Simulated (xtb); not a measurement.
## Frequency calculation of C2H9BN (charge −1) (part 2 of 2)

The same run, continued: C2H9BN, charge −1; GFN1-xTB (xtb 6.7.1). The geometry was optimised with GFN1-xTB.

Geometry of the input (Å):
```
C  -0.3799  1.9166  -0.2273
B  -0.5516  0.2898  -0.3934
N  0.7042  -0.3882  0.3102
C  0.6773  -1.8422  0.2679
H  -0.3760  2.2256  0.8259
H  -1.2008  2.4532  -0.7181
H  0.5560  2.2747  -0.6733
H  -0.5637  -0.0236  -1.5819
H  -1.6055  -0.0846  0.1484
H  0.7067  -0.1130  1.2921
H  -0.2038  -2.2740  0.7816
H  0.6578  -2.1771  -0.7740
H  1.5792  -2.2573  0.7418
```

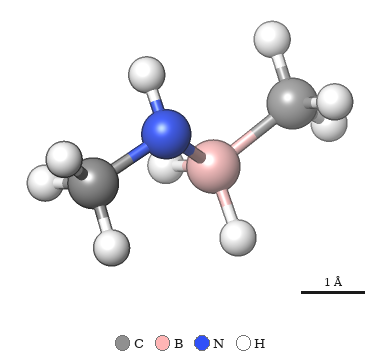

*The structure as given in the input (ball-and-stick view, seen at a tilt).*

## Output, continued
```
         #    Occupation            Energy/Eh            Energy/eV
      -------------------------------------------------------------
         1        2.0000           -0.5085483             -13.8383
         2        2.0000           -0.4279618             -11.6454
         3        2.0000           -0.3984495             -10.8424
         4        2.0000           -0.3490752              -9.4988
         5        2.0000           -0.3393849              -9.2351
         6        2.0000           -0.3081061              -8.3840
         7        2.0000           -0.3005881              -8.1794
         8        2.0000           -0.2950388              -8.0284
         9        2.0000           -0.2840072              -7.7282
        10        2.0000           -0.2291916              -6.2366
        11        2.0000           -0.2052831              -5.5860
        12        2.0000           -0.1934647              -5.2644
        13        2.0000           -0.1487930              -4.0489 (HOMO)
        14                          0.0517447               1.4080 (LUMO)
        15                          0.0861592               2.3445
        16                          0.1090800               2.9682
        17                          0.1131291               3.0784
        18                          0.1345012               3.6600
        19                          0.1470693               4.0020
        20                          0.1642568               4.4697
        21                          0.1817407               4.9454
        22                          0.2020250               5.4974
        23                          0.3065112               8.3406
        24                          0.3321410               9.0380
       ...                                ...                  ...
        34                          0.6721378              18.2898
      -------------------------------------------------------------
                  HL-Gap            0.2005377 Eh            5.4569 eV
             Fermi-level           -0.0485242 Eh           -1.3204 eV

  Mulliken/CM5 charges         n(s)   n(p)   n(d)
     1C    -0.16700 -0.25828   1.024  3.143  0.000
     2B     0.06583 -0.20047   0.881  2.053  0.000
     3N    -0.51331 -0.81015   1.490  4.024  0.000
     4C     0.08012 -0.00378   0.970  2.950  0.000
     5H    -0.03636  0.01893   1.036  0.000  0.000
     6H    -0.04034  0.01375   1.040  0.000  0.000
     7H    -0.03153  0.02407   1.032  0.000  0.000
     8H    -0.19125 -0.08975   1.191  0.000  0.000
     9H    -0.20229 -0.10433   1.202  0.000  0.000
    10H     0.13536  0.32980   0.865  0.000  0.000
    11H    -0.03203  0.02648   1.032  0.000  0.000
    12H    -0.01750  0.04437   1.017  0.000  0.000
    13H    -0.04970  0.00935   1.050  0.000  0.000

Wiberg/Mayer (AO) data.
largest (>0.10) Wiberg bond orders for each atom

 ---------------------------------------------------------------------------
     #   Z sym  total        # sym  WBO       # sym  WBO       # sym  WBO
 ---------------------------------------------------------------------------
     1   6 C    3.920 --     6 H    0.990     7 H    0.988     5 H    0.988
                             2 B    0.934
     2   5 B    3.662 --     1 C    0.934     8 H    0.934     9 H    0.920
                             3 N    0.836
     3   7 N    2.913 --     4 C    1.022    10 H    0.975     2 B    0.836
     4   6 C    3.996 --     3 N    1.022    12 H    0.989    13 H    0.988
                            11 H    0.978
     5   1 H    1.013 --     1 C    0.988
     6   1 H    1.015 --     1 C    0.990
     7   1 H    1.015 --     1 C    0.988
     8   1 H    0.972 --     2 B    0.934
     9   1 H    0.964 --     2 B    0.920
    10   1 H    1.001 --     3 N    0.975
    11   1 H    1.015 --     4 C    0.978
    12   1 H    1.029 --     4 C    0.989
    13   1 H    1.027 --     4 C    0.988
 ---------------------------------------------------------------------------

Topologies differ in total number of bonds
Writing topology from bond orders to xtbtopo.mol

 dipole moment from electron density (au)
     X       Y       Z
   0.3905  -0.5205   0.9685  total (Debye):    2.966

           -------------------------------------------------
          |               Frequency Printout                |
           -------------------------------------------------
 projected vibrational frequencies (cm⁻¹)
Molecule has no symmetry elements
It seems to be the C1 point group
eigval :       -0.00    -0.00    -0.00     0.00     0.00     0.00
eigval :       66.73   147.31   185.07   221.44   362.32   666.81
eigval :      713.19   759.53   853.57   931.89   966.03  1069.03
eigval :     1070.78  1109.46  1130.06  1180.21  1282.77  1376.98
eigval :     1382.54  1410.96  1503.89  1511.21  1522.88  1526.43
eigval :     2163.36  2266.37  2838.15  2941.03  2963.41  2983.44
eigval :     2992.05  3012.03  3362.88
 reduced masses (amu)
   1: 10.32   2: 10.53   3:  9.30   4:  9.11   5:  8.25   6:  7.14   7:  7.97   8:  1.29
   9:  2.74  10:  8.12  11:  9.07  12:  1.92  13:  5.85  14:  3.85  15:  8.26  16:  5.86
  17:  3.38  18:  5.04  19:  8.18  20:  5.09  21:  4.85  22:  4.44  23:  1.99  24:  3.20
  25:  3.28  26:  2.94  27:  1.60  28:  1.52  29:  1.60  30:  1.60  31:  1.71  32:  1.55
  33:  1.70  34:  1.63  35:  1.32  36:  1.93  37:  1.97  38:  1.80  39:  1.84
 IR intensities (km·mol⁻¹)
   1:  2.89   2: 13.79   3: 19.01   4:  8.38   5:  6.25   6: 16.12   7: 12.73   8:  1.79
   9:  0.90  10: 15.65  11:  3.17  12: 24.99  13: 68.77  14: 20.91  15: 18.87  16: 33.73
  17: 81.20  18: 38.79  19:  4.31  20: 12.35  21: 44.90  22:216.10  23: 88.77  24: 18.85
  25: 40.96  26:  4.80  27:  1.98  28:  0.91  29:  0.10  30:  0.03  31:385.69  32:279.47
  33:116.95  34: 98.50  35: 43.18  36: 88.69  37: 93.65  38: 49.27  39: 32.73
 Raman intensities (Ä⁴*amu⁻¹)
   1:  0.00   2:  0.00   3:  0.00   4:  0.00   5:  0.00   6:  0.00   7:  0.00   8:  0.00
   9:  0.00  10:  0.00  11:  0.00  12:  0.00  13:  0.00  14:  0.00  15:  0.00  16:  0.00
  17:  0.00  18:  0.00  19:  0.00  20:  0.00  21:  0.00  22:  0.00  23:  0.00  24:  0.00
  25:  0.00  26:  0.00  27:  0.00  28:  0.00  29:  0.00  30:  0.00  31:  0.00  32:  0.00
  33:  0.00  34:  0.00  35:  0.00  36:  0.00  37:  0.00  38:  0.00  39:  0.00
 output can be read by thermo (or use thermo option).
 writing <g98.out> molden fake output.
 recommended (thermochemical) frequency scaling factor: 1.0
           -------------------------------------------------
          |             Thermodynamic Functions             |
           -------------------------------------------------

c1  symmetry found (for desy threshold:  0.10E-01) used in thermo

          ...................................................
          :                      SETUP                      :
          :.................................................:
          :  # frequencies                          33      :
          :  # imaginary freq.                       0      :
          :  linear?                             false      :
          :  only rotor calc.                    false      :
          :  symmetry                               c1      :
          :  rotational number                       1      :
          :  scaling factor                  1.0000000      :
          :  rotor cutoff                   50.0000000 cm⁻¹ :
          :  imag. cutoff                  -20.0000000 cm⁻¹ :
          :.................................................:

    mode    ω/cm⁻¹     T·S(HO)/kcal·mol⁻¹    T·S(FR)/kcal·mol⁻¹   T·S(vib)
   ------------------------------------------------------------------------
       1     66.73    -1.26637 ( 76.04%)    -0.97031 ( 23.96%)    -1.19543
       2    147.31    -0.80701 ( 98.69%)    -0.73614 (  1.31%)    -0.80608
       3    185.07    -0.67878 ( 99.47%)    -0.66860 (  0.53%)    -0.67873
       4    221.44    -0.58058 ( 99.74%)    -0.61549 (  0.26%)    -0.58067
   ------------------------------------------------------------------------

   temp. (K)  partition function   enthalpy   heat capacity  entropy
                                   cal/mol     cal/K/mol   cal/K/mol   J/K/mol
 298.15  VIB   26.4                 2235.520     14.840     13.761
         ROT  0.516E+05              888.752      2.981     24.547
         INT  0.136E+07             3124.273     17.821     38.308
         TR   0.426E+27             1481.254      4.968     38.072
         TOT                        4605.5265    22.7889    76.3809   319.5775

       T/K    H(0)-H(T)+PV         H(T)/Eh          T*S/Eh         G(T)/Eh
   ------------------------------------------------------------------------
    298.15    0.733937E-02    0.117771E+00    0.362910E-01    0.814798E-01
   ------------------------------------------------------------------------

         :::::::::::::::::::::::::::::::::::::::::::::::::::::
         ::                  THERMODYNAMIC                  ::
         :::::::::::::::::::::::::::::::::::::::::::::::::::::
         :: total free energy         -13.807380684183 Eh   ::
         ::.................................................::
         :: total energy              -13.888860518766 Eh   ::
         :: zero point energy           0.110431471200 Eh   ::
         :: G(RRHO) w/o ZPVE           -0.028951636618 Eh   ::
         :: G(RRHO) contrib.            0.081479834582 Eh   ::
         :::::::::::::::::::::::::::::::::::::::::::::::::::::

           -------------------------------------------------
          | TOTAL ENERGY              -13.888860518766 Eh   |
          | TOTAL ENTHALPY            -13.771089673875 Eh   |
          | TOTAL FREE ENERGY         -13.807380684183 Eh   |
          | GRADIENT NORM               0.000053302924 Eh/α |
          | HOMO-LUMO GAP               5.456908162453 eV   |
           -------------------------------------------------

------------------------------------------------------------------------
------------------------------------------------------------------------
 total:
 *  cpu-time:     0 d,  0 h,  0 min,  1.715 sec
 * ratio c/w:     0.737 speedup
 SCF:
 *  cpu-time:     0 d,  0 h,  0 min,  0.041 sec
 * ratio c/w:     0.508 speedup
 analytical hessian:
 *  cpu-time:     0 d,  0 h,  0 min,  1.651 sec
 * ratio c/w:     0.743 speedup
```

## File vibspectrum
```
$vibrational spectrum
#  mode     symmetry     wave number   IR intensity    selection rules
#                         cm**(-1)      (km*mol⁻¹)        IR
     1                      -0.00         0.00000          -
     2                      -0.00         0.00000          -
     3                      -0.00         0.00000          -
     4                       0.00         0.00000          -
     5                       0.00         0.00000          -
     6                       0.00         0.00000          -
     7        a             66.73        12.72749         YES
     8        a            147.31         1.78691         YES
     9        a            185.07         0.89729         YES
    10        a            221.44        15.64891         YES
    11        a            362.32         3.16640         YES
    12        a            666.81        24.98680         YES
    13        a            713.19        68.76786         YES
    14        a            759.53        20.90981         YES
    15        a            853.57        18.86656         YES
    16        a            931.89        33.73276         YES
    17        a            966.03        81.20495         YES
    18        a           1069.03        38.78577         YES
    19        a           1070.78         4.30744         YES
    20        a           1109.46        12.35309         YES
    21        a           1130.06        44.90053         YES
    22        a           1180.21       216.10499         YES
    23        a           1282.77        88.77150         YES
    24        a           1376.98        18.85452         YES
    25        a           1382.54        40.96084         YES
    26        a           1410.96         4.80057         YES
    27        a           1503.89         1.98413         YES
    28        a           1511.21         0.90669         YES
    29        a           1522.88         0.09953         YES
    30        a           1526.43         0.03105         YES
    31        a           2163.36       385.69162         YES
    32        a           2266.37       279.46937         YES
    33        a           2838.15       116.95487         YES
    34        a           2941.03        98.49776         YES
    35        a           2963.41        43.18190         YES
    36        a           2983.44        88.68885         YES
    37        a           2992.05        93.65289         YES
    38        a           3012.03        49.27316         YES
    39        a           3362.88        32.73149         YES
$end
```

## Standard error
```
normal termination of xtb
```

## Results in brief

- outcome: converged
- electrons treated: 26
- total energy: −13.888861 hartree
- dispersion energy: −0.003451 hartree
- basis functions: 34
- HOMO: −4.05 eV
- LUMO: 1.41 eV
- zero-point energy: 0.110431 hartree
- wavenumbers, lowest and highest: 67 and 3363 cm⁻¹
- hardware: 1 thread of Intel Xeon @ 2.50GHz (Skylake/Cascade Lake), 189 GiB of memory available, shared host
- wall time: 2.5 s
- peak memory: 0.072 GiB

## Remarks

Settings noted for this run: method = gfn1-xtb; task = frequencies; x = {"symmetry_threshold": 0.01}; geo = {"prev": "A"}.
